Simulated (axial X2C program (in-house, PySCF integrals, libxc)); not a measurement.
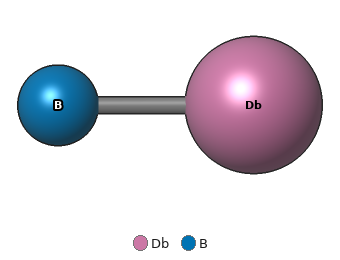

The molecule at the reference distance of 2.092 Å.

Run report: DbB⁺, relativistic diatomic calculation

- system: DbB⁺, single determinant with Ω = 1/2.
- method: HF, two-component X2C with atomic mean-field Coulomb and Gaunt terms, Db dyall-cv3z, B dyall-v3z (cores contracted) (axial X2C program (in-house, PySCF integrals, libxc))

### Output
```
two-component X2C + atomic mean field  HF
basis functions 264  fitting functions 1219  grid points 5076
iter        total energy     max residual
   1     -39655.311322363     2.27e+00
   2     -39655.362997357     1.48e-02
   3     -39655.365222311     4.46e-03
   4     -39655.365951791     2.85e-03
   5     -39655.366443995     2.32e-03
   6     -39655.366934395     1.56e-03
   7     -39655.367053154     1.21e-03
   8     -39655.367140431     8.26e-04
   9     -39655.367188271     4.74e-04
  10     -39655.367210821     2.29e-04
  11     -39655.367219538     1.03e-04
  12     -39655.367222279     6.49e-05
  13     -39655.367222944     3.98e-05
  14     -39655.367223234     2.49e-05
  15     -39655.367223320     1.58e-05
  16     -39655.367223356     1.18e-05
  17     -39655.367223380     7.31e-06
  18     -39655.367223389     3.75e-06
  19     -39655.367223390     1.96e-06
converged
one-electron -53731.76044013  Coulomb 14615.20969264  exact exchange -622.37875779  xc functional 0.00000000  nuclear repulsion 132.80020829  atomic mean-field constant -49.23792639
correlated 7  virtual 323  natural virtual 90  E(MP2) -0.115396981  MP2 remainder -0.002603396
iter   CCSD correlation   residual
   1     -0.123470816   1.08e-01
   2     -0.129024349   5.18e-02
   3     -0.130702741   2.54e-02
   4     -0.131211015   1.25e-02
   5     -0.131424111   5.73e-03
   6     -0.131446055   3.05e-03
   7     -0.131479852   1.61e-03
   8     -0.131482590   8.15e-04
   9     -0.131481198   4.52e-04
  10     -0.131482385   2.06e-04
  11     -0.131483070   9.63e-05
  12     -0.131483781   4.51e-05
  13     -0.131483956   2.62e-05
  14     -0.131484130   1.41e-05
  15     -0.131484261   7.53e-06
  16     -0.131484303   4.15e-06
  17     -0.131484353   2.35e-06
  18     -0.131484349   1.36e-06
(T) -0.0076631248991994305  T1 0.0521  D1 0.0942  max T2 0.060
```

### The points of the curve

| R (Å) | E (hartree) | dipole (D; origin at the first atom, positive when the second is positive) | highest filled (eV) | lowest empty (eV) |
| --- | --- | --- | --- | --- |
| 1.966 | −39655.359965 | −1.66 | −14.86 | −5.78 |
| 2.029 | −39655.365422 | −1.57 | −14.54 | −5.80 |
| 2.092 | −39655.367223 | −1.40 | −14.24 | −5.80 |
| 2.165 | −39655.365999 | −1.09 | −13.93 | −5.79 |
| 2.238 | −39655.362463 | −0.67 | −13.66 | −5.76 |
| 2.333 | −39655.356086 | 0.00 | −13.38 | −5.70 |

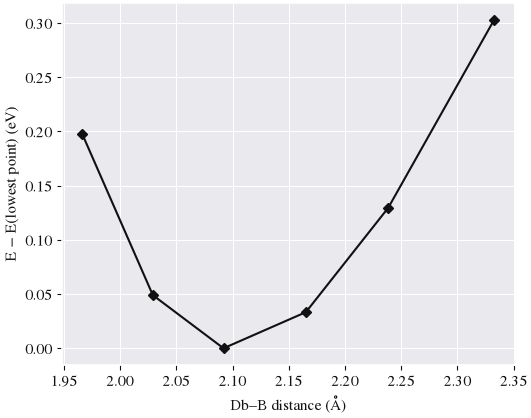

Energy at 6 bond lengths, for one set of occupations held fixed; the line joins the points. A polynomial of degree 4 through 6 points gives rₑ = 2.099 Å, ωₑ = 671.7 cm⁻¹, ωₑxₑ = 6.9 cm⁻¹ and Bₑ = 0.3617 cm⁻¹. The minimum lies 1.56 eV below Db⁺ + B, each computed as one determinant at the same level.

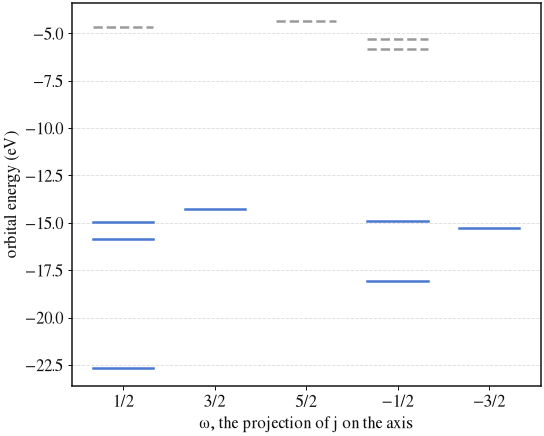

Orbital energies near the frontier at 2.09 Å, filled (solid) and empty (dashed). The highest filled spinor (3/2; 55 % Db d, 37 % B p) lies at −14.24 eV, the lowest empty one (−1/2; 50 % Db p, 29 % Db s) at −5.80 eV.

### The input
```
{"zs": [105, 5], "q": 1, "bas": ["dyall-cv3z", "dyall-v3z"], "levels": ["PBE0", "HF", "B3LYP"], "cc": true, "r0": 2.34, "thr": -1.0, "nmax": 90, "npts": 10, "nst": 2, "ntry": 6}
```

The line is the task of a batch: nuclear charges, charge, bases, the levels to run, a first guess of the distance and further settings. This report covers HF with spin-orbit coupling. The log is that of the reference distance 2.092 Å.

The run was one of a batch that the task file lists, launched with:
```bash
python <driver script> task.json out
```

### Summary

| quantity | value |
| --- | --- |
| outcome | converged |
| bond length rₑ | 2.099 Å |
| ωₑ | 671.7 cm⁻¹ |
| energy at the minimum | −39655.36724 hartree |
| depth below the fragments | 1.56 eV |
| hardware | 1 thread of Arm Neoverse V1, 24 GiB of memory available, shared host |
| wall time | 12 s |

### Notes

Hartree–Fock lacks correlation, so it usually binds too weakly. Caveats: 6 of the 10 points asked for were kept.
